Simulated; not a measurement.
**FGeH$_{3}$O$_{2}$: density, localisation and related maps**

```xyz
7

Ge    0.0581   -0.0475    0.4694
H    -0.1102   -0.0287    1.9803
O     1.7037    0.1303   -0.1247
H     2.0898   -0.7154   -0.3801
O    -0.9312    1.2166   -0.2234
H    -0.7339    1.3779   -1.1535
F    -0.4484   -1.5982   -0.1337
```

Theory: RKS PBE0-D4/def2-SVP.

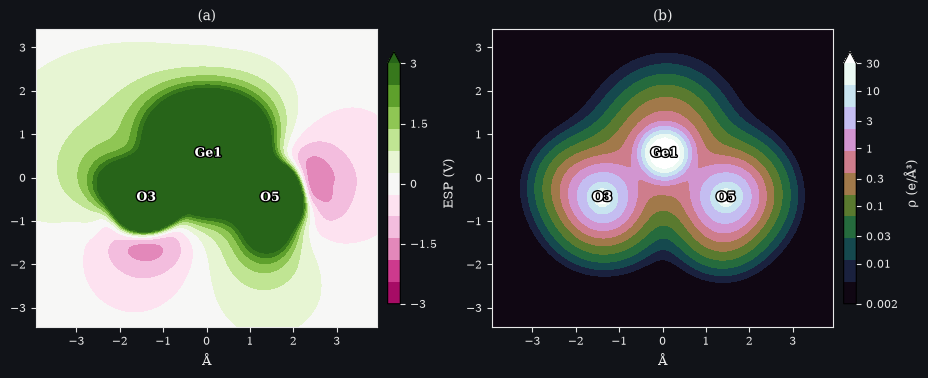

Figure 1. (a) electrostatic potential; (b) total electron density on the plane of atoms O3, Ge1 and O5.

### Interpret the plot.

- Atoms in the plane: Ge and O.
- Ge–O (1.75 Å): ρ at the midpoint is about 1 e/Å³.
- In this plane, outside the dense part of the molecule, the potential is most negative (−1.7 V) near O5.

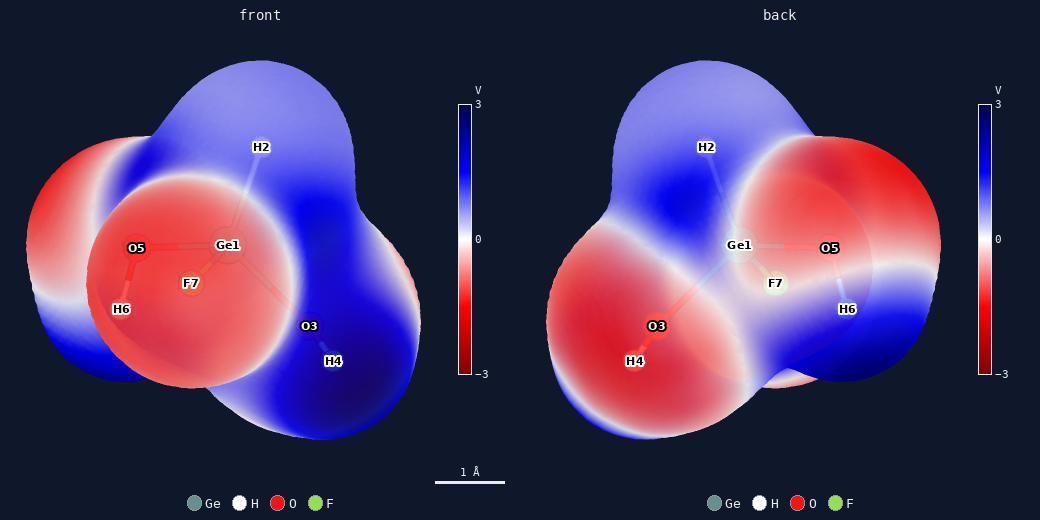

Figure 2. The electrostatic potential painted on the density surface at 0.002 e/bohr³, seen from the front and from behind; the colour scale runs from red (negative) to blue (positive).

### Describe the electrostatic potential map.

The most negative region (about −1.4 V, or −32 kcal/mol for a unit charge) lies over O3 and O5, the most positive (about +2.6 V, or +60 kcal/mol for a unit charge) over H4 and H6.

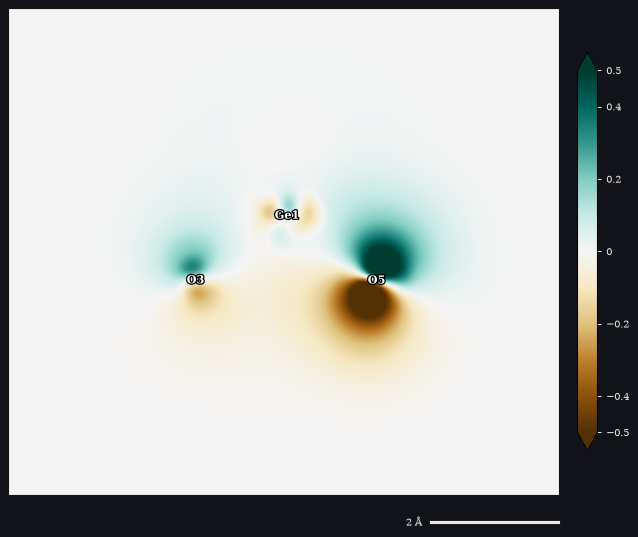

Figure 3. The HOMO−1 on the plane of atoms O3, Ge1 and O5 (values in Å⁻³ᐟ²; the overall sign is arbitrary).

### Where does this orbital lie, and at what energy?

Its weight (Hirshfeld) is mainly on O5 (about 75 %) and O3 (about 5 %); largely a lone pair of O5. Its energy is −9.47 eV.

The PBE0-D4/def2-SVP relaxation behind this (7 atoms in its input) needed 17 s on 2 threads of Intel Xeon 6975P-C (Granite Rapids), with a peak memory of 0.19 GiB. Launch command: `dft run input.yaml --threads 2 --pin off --max-ram 3072MiB --backend cpu --events-out ev --progress --plain --runs-dir out`. The host was shared, so the time is rough. The program was a development build.
